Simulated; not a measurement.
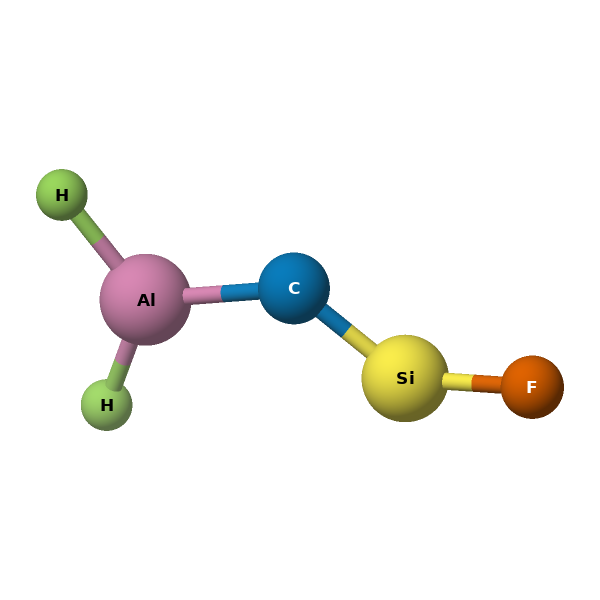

Rendered structure (ball-and-stick style). Every bond is drawn as one stick, whatever its order.

What does the picture show?

It has 6 atoms: 1 carbon, 2 hydrogen, 1 aluminium, 1 fluorine and 1 silicon (CH2AlFSi). All atoms lie on one plane. Coordination: 1 C bent; 1 Si bent; 1 Al trigonal planar.

More results for the same structure follow; atom numbers are the same in all pictures, views and colours differ. Computed geometry: PBE0-D4/def2-TZVP optimisation. No frequency run is at hand to confirm it as a minimum.

## Geometry

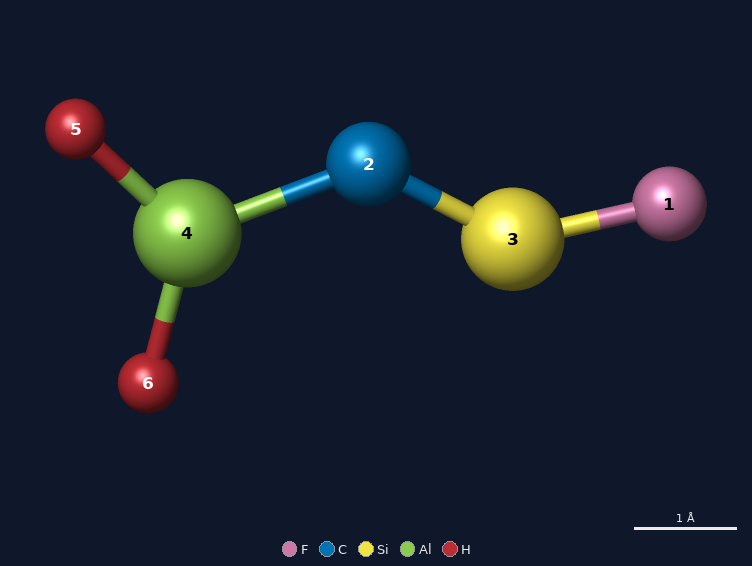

Atoms carry their numbers in the input. No frequency run is at hand to confirm it as a minimum.

Give the bond lengths.

```csv
bond,length (Å)
F1–Si3,1.586
C2–Si3,1.666
C2–Al4,1.909
Al4–H5,1.586
Al4–H6,1.584
```

## Dipole moment

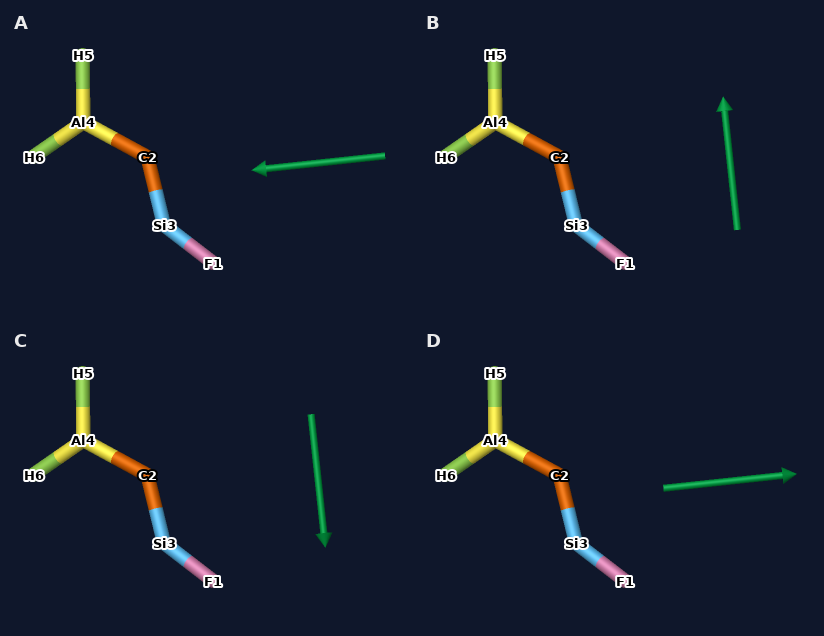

The same molecule four times, each with an arrow. No frequency run is at hand to confirm it as a minimum. Level of theory: RKS PBE0-D4/def2-TZVP.

> Which arrow points along the dipole moment, from the negative to the positive end?

C. The dipole moment is 1.50 D; it points from the side of H5 to the side of F1 (the outermost atoms at the two ends).

## Electronic properties

No frequency run is at hand to confirm it as a minimum. Properties computed with RKS PBE0-D4/def2-TZVPP.

Computed properties:

- HOMO energy (Kohn–Sham orbital): −7.30 eV
- LUMO energy (Kohn–Sham orbital): −3.77 eV
- HOMO–LUMO gap: 3.53 eV

## Charges

The questions are on Mulliken charges. No frequency run is at hand to confirm it as a minimum. Properties computed with RKS PBE0-D4/def2-TZVP.

> Which atom carries the highest charge (most positive or least negative)?

Si3 (0.39 e).

> And the lowest?

C2 (−0.28 e).

List the Mulliken charges.

```tsv
atom	value (e)
F1	−0.24
C2	−0.28
Si3	0.39
Al4	0.33
H5	−0.10
H6	−0.09
```

Mulliken values depend strongly on the basis set and can even reverse the polarity of a bond.

Wall-clock times with 6 atoms in the input: PBE0-D4/def2-TZVPP, 2.5 s; PBE0-D4/def2-TZVP, 29 s. They ran on 2 threads of Arm Neoverse V1. Launch command: `dft run in.yaml --threads 2 --pin off --events-out ev --progress --plain --max-ram 4352MiB`. The times give a sense of scale, and aren't a controlled comparison. The hosts were shared, and the program was a development build.
